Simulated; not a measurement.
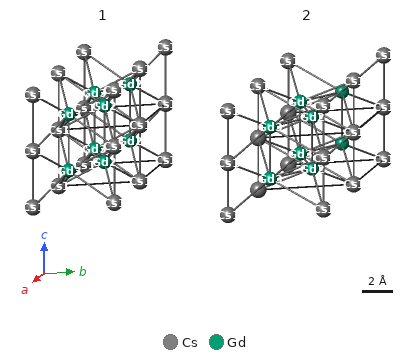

Two geometries of crystalline CsGd$_{2}$ (a generated structure, set up in P6/mmm) (coarse preliminary run), drawn at one scale. One is the start of a relaxation, the other its converged end. Style: ball-and-stick. Shown: the cell of the calculation, repeated 2 × 1 × 2 with one cell outlined, slightly off an axis.

All numbers below come from DFT PBE, scalar-relativistic, plane waves, PAW. (plane-wave cutoff 420 eV; k-point mesh 6 × 6 × 4; occupations gaussian; smearing width 0.1 eV; collinear spin; cell and atoms relaxed; force threshold 0.04 eV/Å; at most 70 steps)

Which geometry has the lower energy?

Structure 2 is the relaxed one. After 5 accepted moves (7 points after the start) the energy has fallen by 0.846 eV per cell of the calculation. All forces vanish by symmetry, so only the cell relaxes. The pressure goes from 5.16 to 0.04 GPa. At 2 points the geometry stayed and the basis and grid were re-selected for the new cell (energy shift of 46.8 meV per cell of the calculation at most each time). The atoms keep their places relative to the cell (all moves are under 0.005 Å). Cell: a = b 5.549 → 6.518 Å (+17.5 %), c 3.903 → 3.596 Å (−7.9 %). Volume +27.1 %. Near-neighbour distances that change, for instance: Gd2–Gd3 3.204 → 3.763 Å, Cs1–Gd2 3.751 → 4.171 Å, Cs1–Cs1 3.903 → 3.596 Å, Gd2–Gd2 3.903 → 3.596 Å. The space group stays P6/mmm (No. 191).

Limits of the set-up: the k-point mesh may be coarse for a cell with partly filled bands.

Cost: the PBE cell relaxation behind this (3 atoms in its input) took 93 s (wall time) on one thread of AMD EPYC 7R43 (Zen 3), with a peak memory of 0.57 GiB. Command: `dft run input.yaml --threads 1 --pin off --max-ram 2560MiB --backend cpu --events-out ev --progress --plain --runs-dir out`. The host was shared, and the program was a development build.
